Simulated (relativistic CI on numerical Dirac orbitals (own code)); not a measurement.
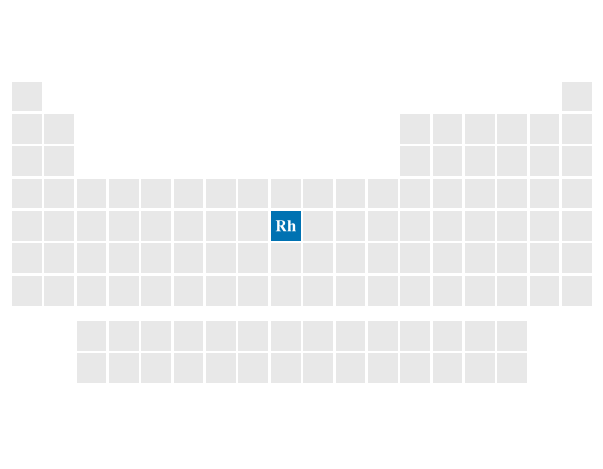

Fig. 1: The place of rhodium in the periodic table.

# Relativistic CI calculation, with input and output: Rh

Rh. Level asked for: Dirac-Coulomb-Breit CI, KLI orbitals optimised for each configuration, model QED (radiative potential, 1s self-energy scaled to tabulated hydrogen-like ionisation energies), numerical settings as typed (relativistic CI on numerical Dirac orbitals, in-house).

**Input**
```
atom Rh  Z=45  charge=0  electrons=45
nucleus A=103  rms_radius_fm=4.4945
hamiltonian dirac-coulomb  breit=on  qed=on  c_scale=1
orbitals kli  potential=per-configuration
slater_scale 1
correlation none
mixing on
grid step=0.0125 r_max=201.2
scf mixing=0.4 start=green max_iterations=74 tolerance=2e-08 node_fill=0.05
configurations
  [Kr] 4d8 5s
  [Kr] 4d9
  [Kr] 4d8 5p
  [Kr] 4d8 5s
end
```

Hardware: 1 CPU thread, shared host.

Launched within a batch (the task file carries these settings):
```bash
python <driver script> task.json out
```

The program writes its results to a structured record and prints no log; tables and figures of this report are taken from that record.

**What the run reported**

- outcome: refused by the program

**What went wrong**

The input is odd on purpose: configuration. The program refused the input; the driver noted: a configuration is listed twice.
